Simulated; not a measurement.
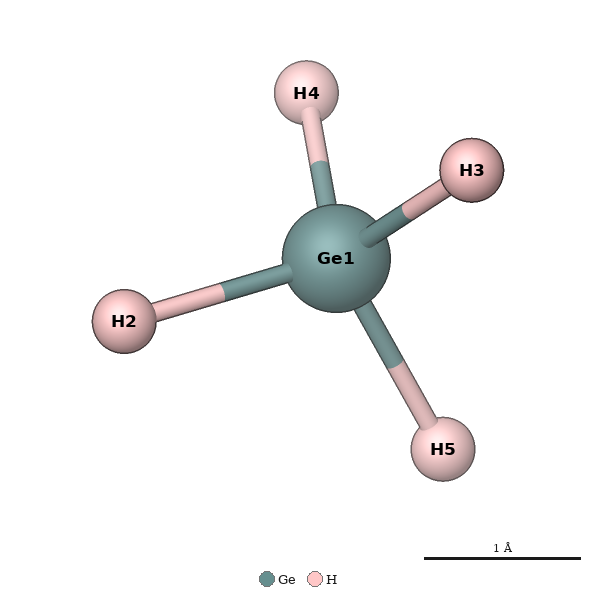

Orthographic view. Distant atoms are faded towards the background colour. Computed geometry: PBE0-D4/def2-TZVP optimisation.

Give the geometry as a Z-matrix, atoms in numerical order, with these reference atoms: 2 to 1; 3 to 1, 2; 4 to 1, 2, 3; 5 to 1, 4, 2.

```
Ge 
H    1   1.534
H    1   1.534   2   109.5
H    1   1.534   2   109.5   3  -120.0
H    1   1.534   4   109.5   2   120.0
```

Timing: the PBE0-D4/def2-TZVP relaxation behind this (5 atoms in its input) took 1.1 s on 4 threads of AMD EPYC 7R13. The host was shared, and the program was a development build.
